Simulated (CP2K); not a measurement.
**GFN1-xTB run of B2H4F2 (SMILES [BH2-]1[F+][BH2-][F+]1)**

Aim: the vertical ionisation energy of B2H4F2 at GFN1-xTB, from 2 runs. 

Program for the calculation: CP2K 2026.2.

5 further runs of the same task are left out: 1 that didn't finish, 4 set aside as unsound or not needed.

## Step 1: Starting point

The species is B2H4F2 (8 atoms), meant as a singlet with charge 0. As SMILES, `[BH2-]1[F+][BH2-][F+]1`. The coordinates come from a PBE0-D4/def2-TZVP relaxation.

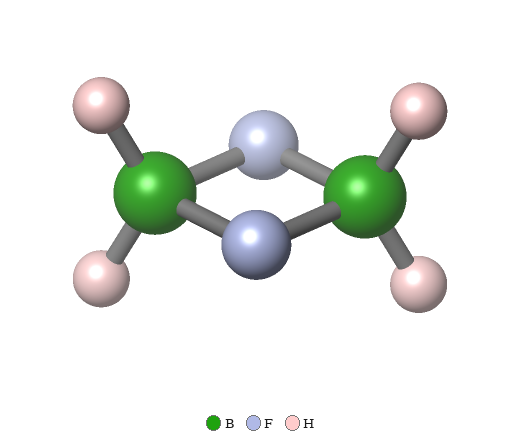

The structure, seen from a chosen angle (boron green, fluorine light blue, hydrogen pink).

## Step 2: A single-point energy at GFN1-xTB

File calc.inp:

```
&GLOBAL
    PROJECT calc
    RUN_TYPE ENERGY
    PRINT_LEVEL MEDIUM
&END GLOBAL

&FORCE_EVAL
    METHOD QS
    &DFT
        # Quickstep
        &QS
            METHOD XTB
            EPS_DEFAULT 1.0E-10
            &XTB
                GFN_TYPE 1
                CHECK_ATOMIC_CHARGES F
            &END XTB
        &END QS
        &POISSON
            PERIODIC NONE
            POISSON_SOLVER ANALYTIC
        &END POISSON
        &SCF
            SCF_GUESS ATOMIC
            EPS_SCF 1.0E-06
            MAX_SCF 80
            ADDED_MOS 4
            &DIAGONALIZATION
                ALGORITHM STANDARD
            &END DIAGONALIZATION
            &MIXING
                METHOD DIRECT_P_MIXING
                ALPHA 0.4
            &END MIXING
            &SMEAR ON
                METHOD FERMI_DIRAC
                ELECTRONIC_TEMPERATURE [K] 300
            &END SMEAR
        &END SCF
        # extra output
        &PRINT
            &MOMENTS
                PERIODIC F
                REFERENCE COM
                MAX_MOMENT 1
            &END MOMENTS
            &MO ON
                ENERGIES T
                OCCUPATION_NUMBERS T
                NDIGITS 6
                &EACH
                    QS_SCF 0
                &END EACH
                ADD_LAST NUMERIC
            &END MO
            &HIRSHFELD OFF
            &END HIRSHFELD
        &END PRINT
    &END DFT
    &SUBSYS
        &CELL
            ABC 14.9 15.1 14.4
            PERIODIC NONE
        &END CELL
        &COORD
            B     -0.488000     0.947300    -0.293800
            F      0.637300     0.536000     0.670600
            B      0.488000    -0.947200     0.293900
            F     -0.636800    -0.535900    -0.671100
            H     -0.036000     1.557300    -1.210300
            H     -1.440200     1.308400     0.322000
            H      1.440200    -1.309100    -0.321600
            H      0.035400    -1.556800     1.210300
        &END COORD
        &TOPOLOGY
            &CENTER_COORDINATES
            &END CENTER_COORDINATES
        &END TOPOLOGY
    &END SUBSYS
&END FORCE_EVAL
```

On the command line:

```bash
$ OMP_NUM_THREADS=1 cp2k.psmp -i calc.inp > calc.out 2>&1
```

The log of the run:

```text
CP2K| version string:                                       CP2K version 2026.2
[...]
 GLOBAL| Method name                                                        CP2K
[...]
 GLOBAL| Run type                                                         ENERGY
[...]
                             - Atoms:                                          8
[...]
                             - Spherical basis functions:                     24
[...]
 Number of electrons:                                                         24
[...]
     1 P_Mix/Diag. 0.40E+00    0.0     0.35628855       -15.1895494125 -1.52E+01
[...]
     9 DIIS/Diag.  0.29E-06    0.0     0.00000030       -15.2552739869 -2.24E-11
  *** SCF run converged in     9 steps ***
[...]
  Fermi energy:                                                -0.16002585076548
[...]
 TB_DIPOLE| Moment [Debye]         -0.00040291       0.00046579       0.00075144
 TB_DIPOLE| Derivative [a.u.]       0.00000000       0.00000000       0.00000000
[...]
 ENERGY| Total FORCE_EVAL ( QS ) energy [hartree]            -15.255273986872060
[...]
```

It took 0.34 s on 1 thread of Arm Neoverse V1, shared host.

## Step 3: The doublet cation

File job.inp:

```
&GLOBAL
    PROJECT_NAME job
    RUN_TYPE ENERGY
    PRINT_LEVEL MEDIUM
&END

&FORCE_EVAL
    METHOD QUICKSTEP
    &DFT
        CHARGE 1
        MULTIPLICITY 2
        SPIN_POLARIZED T
        # Quickstep
        &QS
            METHOD XTB
            EPS_DEFAULT 1.0E-10
            &XTB
                GFN_TYPE 1
                CHECK_ATOMIC_CHARGES F
            &END
        &END
        &POISSON
            PERIODIC NONE
            POISSON_SOLVER ANALYTIC
        &END
        &SCF
            SCF_GUESS ATOMIC
            EPS_SCF 1.0E-06
            MAX_SCF 40
            &OT ON
                MINIMIZER CG
                PRECONDITIONER FULL_SINGLE_INVERSE
            &END
            &OUTER_SCF
                EPS_SCF 1.0E-06
                MAX_SCF 10
            &END
        &END
        &PRINT
            &MOMENTS
                PERIODIC F
                REFERENCE COM
                MAX_MOMENT 1
            &END
            &MO_CUBES
                NLUMO 3
                NHOMO -1
                WRITE_CUBE F
            &END
            &HIRSHFELD OFF
            &END
        &END
    &END
    # structure
    &SUBSYS
        &CELL
            ABC [angstrom] 14.9 15.1 14.4
            PERIODIC NONE
        &END
        &COORD
            B     -0.488000     0.947300    -0.293800
            F      0.637300     0.536000     0.670600
            B      0.488000    -0.947200     0.293900
            F     -0.636800    -0.535900    -0.671100
            H     -0.036000     1.557300    -1.210300
            H     -1.440200     1.308400     0.322000
            H      1.440200    -1.309100    -0.321600
            H      0.035400    -1.556800     1.210300
        &END
        &TOPOLOGY
            &CENTER_COORDINATES
            &END
        &END
    &END
&END
```

On the command line:

```bash
$ OMP_NUM_THREADS=1 cp2k.psmp -i job.inp -o job.out
```

The log of the run:

```text
CP2K| version string:                                       CP2K version 2026.2
[...]
 GLOBAL| Method name                                                        CP2K
[...]
 GLOBAL| Run type                                                         ENERGY
[...]
                             - Atoms:                                          8
[...]
                             - Spherical basis functions:                     24
[...]
 Number of electrons:                                                         12
[...]
     1 OT CG       0.80E-01    0.0     0.05061637       -14.5879019051 -1.46E+01
[...]
    11 OT CG       0.19E+00    0.0     0.00000032       -14.6814126223 -9.70E-11
  *** SCF run converged in    11 steps ***
[...]
 TB_DIPOLE| Moment [Debye]         -0.00105186      -0.00027581       0.00153048
 TB_DIPOLE| Derivative [a.u.]       0.00000000       0.00000000       0.00000000
[...]
 ENERGY| Total FORCE_EVAL ( QS ) energy [hartree]            -14.681412622324011
[...]
```

Run time: 0.58 s. Hardware: 1 thread of Arm Neoverse V1, shared host.

## Step 4: Results

At GFN1-xTB:

```
                                                 quantity         value
                             singlet B2H4F2: total energy  -15.25527 Eh
singlet B2H4F2: dipole moment (from atomic charges alone)        0.00 D
                              singlet B2H4F2: HOMO energy     -12.27 eV
                              singlet B2H4F2: LUMO energy      -3.46 eV
                            singlet B2H4F2: HOMO–LUMO gap       8.81 eV
                        singlet B2H4F2: dispersion energy  -3.95 kJ/mol
                             doublet cation: total energy  -14.68141 Eh
       doublet cation: HOMO energy (highest over α and β)     -18.97 eV
                        doublet cation: dispersion energy  -3.95 kJ/mol
       vertical ionisation energy (to the doublet cation)     15.616 eV
```

In words: Removing an electron at fixed nuclei costs 15.62 eV (360 kcal/mol). xTB total energies overstate such differences by several eV unless an empirical shift is taken off; none is applied here.
